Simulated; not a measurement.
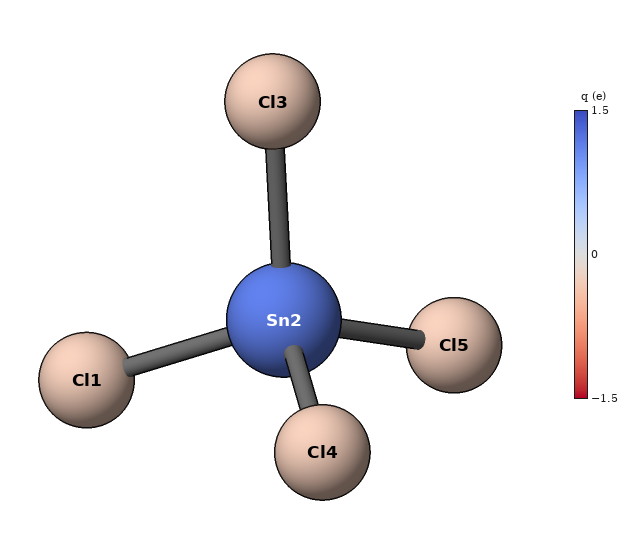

Atoms are coloured by their Mulliken charges. The geometry was computed by an optimisation with PBE0-D4/def2-TZVP. No frequency run is at hand to confirm it as a minimum. Level of theory: RKS PBE0-D4/def2-TZVP, core potentials on Sn.

List the Mulliken charges.

```json
{"atom": "Cl1", "value (e)": "−0.29"}
{"atom": "Sn2", "value (e)": "1.16"}
{"atom": "Cl3", "value (e)": "−0.29"}
{"atom": "Cl4", "value (e)": "−0.29"}
{"atom": "Cl5", "value (e)": "−0.29"}
```

Mulliken values depend strongly on the basis set and can even reverse the polarity of a bond.

Timing: the PBE0-D4/def2-TZVP relaxation behind this (5 atoms in its input) needed 7 s of wall time on one NVIDIA H100 GPU, with 2 threads of AMD EPYC 7R13. The host and GPU were shared, and the program was a development build.
